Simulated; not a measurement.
# Geometry relaxation of SiH3F

System: SiH3F, SMILES F[SiH3].
Method: B2PLYP/6-31G*, RKS.

The geometry comes from this level: PBE0-D4/def2-TZVP. Figures and captions count atoms from 1; the log counts them from 0 in places.

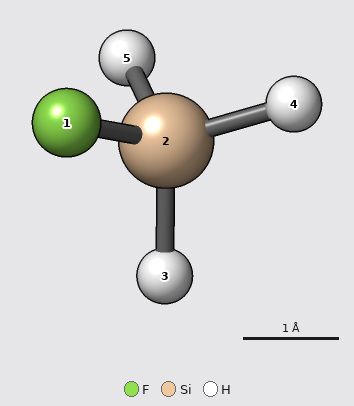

The starting structure (ball-and-stick view, seen at a tilt; atoms are numbered from 1 in the order of the input). Bond lengths as drawn: F–Si 1.60 Å and H–Si 1.48 Å.

**Input file**
```yaml
crystal:
  periodic: [false, false, false]
  atoms:
    - {symbol: F, position_ang: [-1.274600, 0.162800, 0.858000]}
    - {symbol: Si, position_ang: [0.043300, -0.019300, -0.030700]}
    - {symbol: H, position_ang: [-0.367800, -0.192600, -1.443700]}
    - {symbol: H, position_ang: [0.768600, -1.217900, 0.451600]}
    - {symbol: H, position_ang: [0.880500, 1.193400, 0.123400]}
basis:
  gaussian:
    orbitals: "6-31G*"
hamiltonian:
  xc: {name: B2PLYP}
accuracy: medium
relax:
  f_tol: 0.002
```

Launch command:
```bash
dft run run.yaml --threads 1 --pin off --max-ram 3480MiB --events-out events.jsonl --progress --plain --runs-dir runs
```

**What the program printed**
```
The last accepted step is kept in runs//last_step.txt (removed where the run ends without a failure and the disk answers)
Functional definition: B2PLYP
  name "B2PLYP"
  parameter a = 0.53
  parameter c = 0.27
  exchange = (1 - a)*b88_x + a*exact_x
  correlation = (1 - c)*lyp_c + c*(mp2_os + mp2_ss)
411 factors; integrals over basis functions are off by at most 7.2e-4 eV
mean field evaluation 1: about -10634.8122 eV, gradient 2.6e1 eV
mean field evaluation 2: about -10634.8182 eV, gradient 2.6e1 eV
mean field evaluation 4: about -10635.8271 eV, gradient 6.3e-1 eV
mean field evaluation 8: about -10635.8284 eV, gradient 1.7e-3 eV
mean field -10635.82836710 eV, -390.8594832674 hartree, gradient 4.5e-6 eV, S^2 0.000000; 0 other end points of the search recorded, 0 dependent functions left out
6 core orbitals not correlated: weight in the atoms' cores, before any rotation towards them, 1.000 or more for the frozen orbitals, at most 0.000 for the correlated occupied ones
reference -10635.82848723 eV, -390.8594876821 hartree; 7, 7 occupied and 27, 27 virtual orbitals, 411 factors
second order -8.32930625 eV of doubles, -0.00000000 eV of singles
the calculation of the forces begins
relax step   1: F+E_penalty+E_count = -10638.07727978 eV  Δ(F+E_penalty+E_count) = +0.000e0 eV  max|allowed force component| = 4.196e-1 eV/Å  Δτ_max = 0.0000 Å  (28 SCF iters, accepted)
these checks for a lower state are left out or cut short: starts, cluster_reference, orbital_swaps, neighbouring_geometries, increment
411 factors; integrals over basis functions are off by at most 7.2e-4 eV
mean field evaluation 16: about -10635.8215 eV, gradient 4.3e-1 eV
mean field -10635.82985269 eV, -390.8595378619 hartree, gradient 1.4e-6 eV, S^2 0.000000; 0 other end points of the search recorded, 0 dependent functions left out
6 core orbitals not correlated: weight in the atoms' cores, before any rotation towards them, 1.000 or more for the frozen orbitals, at most 0.000 for the correlated occupied ones
reference -10635.82997279 eV, -390.8595422755 hartree; 7, 7 occupied and 27, 27 virtual orbitals, 411 factors
second order -8.34240320 eV of doubles, -0.00000000 eV of singles
the calculation of the forces begins
relax step   2: F+E_penalty+E_count = -10638.08230155 eV  Δ(F+E_penalty+E_count) = -5.022e-3 eV  max|allowed force component| = 2.165e-1 eV/Å  Δτ_max = 0.0176 Å  (34 SCF iters, accepted)
these checks for a lower state are left out or cut short: starts, cluster_reference, orbital_swaps, neighbouring_geometries, increment
411 factors; integrals over basis functions are off by at most 7.2e-4 eV
mean field -10635.82872164 eV, -390.8594962966 hartree, gradient 5.7e-7 eV, S^2 0.000000; 0 other end points of the search recorded, 0 dependent functions left out
6 core orbitals not correlated: weight in the atoms' cores, before any rotation towards them, 1.000 or more for the frozen orbitals, at most 0.000 for the correlated occupied ones
reference -10635.82884178 eV, -390.8595007117 hartree; 7, 7 occupied and 27, 27 virtual orbitals, 411 factors
second order -8.34950186 eV of doubles, -0.00000000 eV of singles
the calculation of the forces begins
mean field evaluation 32: about -10635.8287 eV, gradient 5.7e-7 eV
relax step   3: F+E_penalty+E_count = -10638.08308714 eV  Δ(F+E_penalty+E_count) = -7.856e-4 eV  max|allowed force component| = 6.546e-2 eV/Å  Δτ_max = 0.0035 Å  (28 SCF iters, accepted)
these checks for a lower state are left out or cut short: starts, cluster_reference, orbital_swaps, neighbouring_geometries, increment
411 factors; integrals over basis functions are off by at most 7.2e-4 eV
mean field -10635.82819176 eV, -390.8594768239 hartree, gradient 8.3e-7 eV, S^2 0.000000; 0 other end points of the search recorded, 0 dependent functions left out
6 core orbitals not correlated: weight in the atoms' cores, before any rotation towards them, 1.000 or more for the frozen orbitals, at most 0.000 for the correlated occupied ones
reference -10635.82831192 eV, -390.8594812396 hartree; 7, 7 occupied and 27, 27 virtual orbitals, 411 factors
second order -8.35173025 eV of doubles, -0.00000000 eV of singles
the calculation of the forces begins
relax step   4: F+E_penalty+E_count = -10638.08315893 eV  Δ(F+E_penalty+E_count) = -7.178e-5 eV  max|allowed force component| = 9.920e-4 eV/Å  Δτ_max = 0.0014 Å  (27 SCF iters, accepted)
```

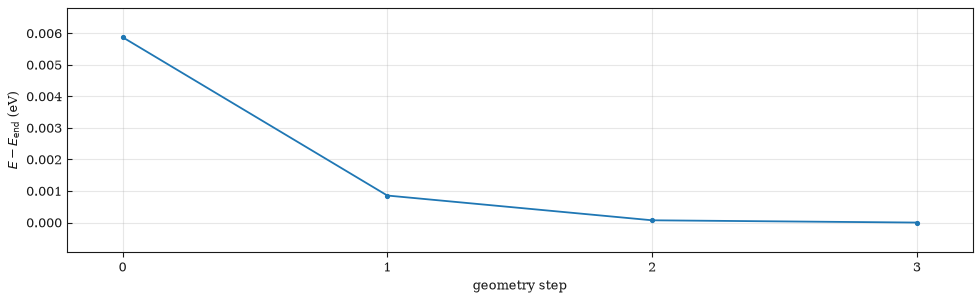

Progress of the relaxation, step by step (the first geometry is step 0 here and step 1 in the log).

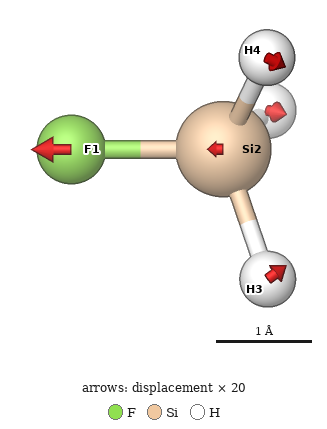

The starting structure with the displacements as red arrows, magnified 20 times (ball-and-stick view, seen at a tilt). The two geometries are laid on each other by the best rigid fit. Over 3 geometry steps the energy falls by 0.006 eV. The largest force component goes from 0.42 to 0.00099 eV/Å. The atom that moves furthest after the best rigid fit is F1 (0.022 Å). Largest moves by element: F 0.022 Å, H 0.013 Å, Si 0.009 Å. Among the contacts that change: F1–Si2 1.600 → 1.613 Å. (Atoms are counted from 1 in the order of the input.)

```
411 factors; integrals over basis functions are off by at most 7.2e-4 eV
mean field -10635.82819176 eV, -390.8594768239 hartree, gradient 8.3e-7 eV, S^2 0.000000; 1 other end points of the search recorded, 0 dependent functions left out
6 core orbitals not correlated: weight in the atoms' cores, before any rotation towards them, 1.000 or more for the frozen orbitals, at most 0.000 for the correlated occupied ones
reference -10635.82831192 eV, -390.8594812396 hartree; 7, 7 occupied and 27, 27 virtual orbitals, 411 factors
second order -8.35173025 eV of doubles, -0.00000000 eV of singles
the calculation of the forces begins
Total energy: -10638.08327908 eV, -390.9423497545 hartree
Atom 0 at    -1.292368     0.165259     0.869980 Å, force    -0.000403     0.000041     0.000268 eV/Å
Atom 1 at     0.036051    -0.018323    -0.025850 Å, force     0.000992    -0.000091    -0.000643 eV/Å
Atom 2 at    -0.355179    -0.193075    -1.443080 Å, force     0.000036     0.000035     0.000463 eV/Å
Atom 3 at     0.775108    -1.212912     0.442010 Å, force    -0.000307     0.000357    -0.000101 eV/Å
Atom 4 at     0.886389     1.185451     0.115540 Å, force    -0.000317    -0.000342     0.000013 eV/Å
Dipole moment:     0.224144    -0.030980    -0.151157 e Å
```

**Trajectory as extended XYZ (Å, eV, eV/Å), 4 frames, from step=1 to step=4**
```
5
Properties=species:S:1:pos:R:3:forces:R:3 step=1 energy=-10638.07728
F    -1.2746    0.1628    0.8580   -0.4196   0.0581   0.2830
Si    0.0433   -0.0193   -0.0307    0.2308  -0.0326  -0.1580
H    -0.3678   -0.1926   -1.4437    0.0882  -0.0046  -0.0043
H     0.7686   -1.2179    0.4516    0.0520   0.0274  -0.0655
H     0.8805    1.1934    0.1234    0.0485  -0.0483  -0.0552
5
Properties=species:S:1:pos:R:3:forces:R:3 step=2 energy=-10638.08230
F    -1.2891    0.1648    0.8678   -0.1990   0.0275   0.1342
Si    0.0336   -0.0180   -0.0242    0.2165  -0.0299  -0.1465
H    -0.3553   -0.1930   -1.4426   -0.0026   0.0013   0.0089
H     0.7748   -1.2126    0.4420   -0.0072   0.0053   0.0010
H     0.8860    1.1852    0.1156   -0.0076  -0.0041   0.0024
5
Properties=species:S:1:pos:R:3:forces:R:3 step=3 energy=-10638.08309
F    -1.2920    0.1652    0.8697   -0.0511   0.0071   0.0345
Si    0.0349   -0.0182   -0.0251    0.0655  -0.0091  -0.0442
H    -0.3547   -0.1931   -1.4429   -0.0041   0.0008   0.0043
H     0.7752   -1.2126    0.4416   -0.0051   0.0017   0.0026
H     0.8865    1.1851    0.1153   -0.0052  -0.0005   0.0029
5
Properties=species:S:1:pos:R:3:forces:R:3 step=4 energy=-10638.08316
F    -1.2924    0.1653    0.8700   -0.0004   0.0000   0.0003
Si    0.0361   -0.0183   -0.0259    0.0010  -0.0001  -0.0006
H    -0.3552   -0.1931   -1.4431    0.0000   0.0000   0.0005
H     0.7751   -1.2129    0.4420   -0.0003   0.0004  -0.0001
H     0.8864    1.1855    0.1155   -0.0003  -0.0003   0.0000
```

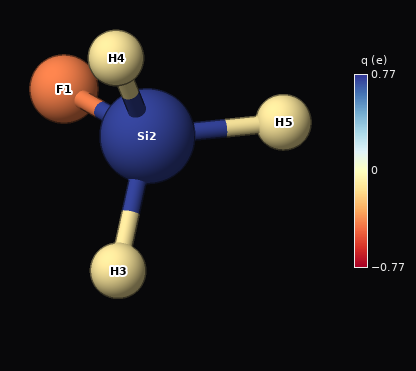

Mulliken charges, as the colour of each atom (ball-and-stick view, seen at a tilt; atoms are numbered from 1 in the order of the input). By element: F −0.41, Si +0.73 and H −0.11 e.

**Results in brief**

| quantity | value |
| --- | --- |
| outcome | converged |
| total energy | −390.942350 hartree |
| SCF energy | −390.859481 hartree |
| basis functions | 40 |
| largest force | 0.001 eV/Å |
| SCF solution under orbital rotations | stable |
| dipole moment | 1.31 D |
| hardware | 1 thread of Arm Neoverse V2, 24 GiB of memory available, shared host |
| wall time | 7.5 s |
| peak memory | 0.097 GiB |
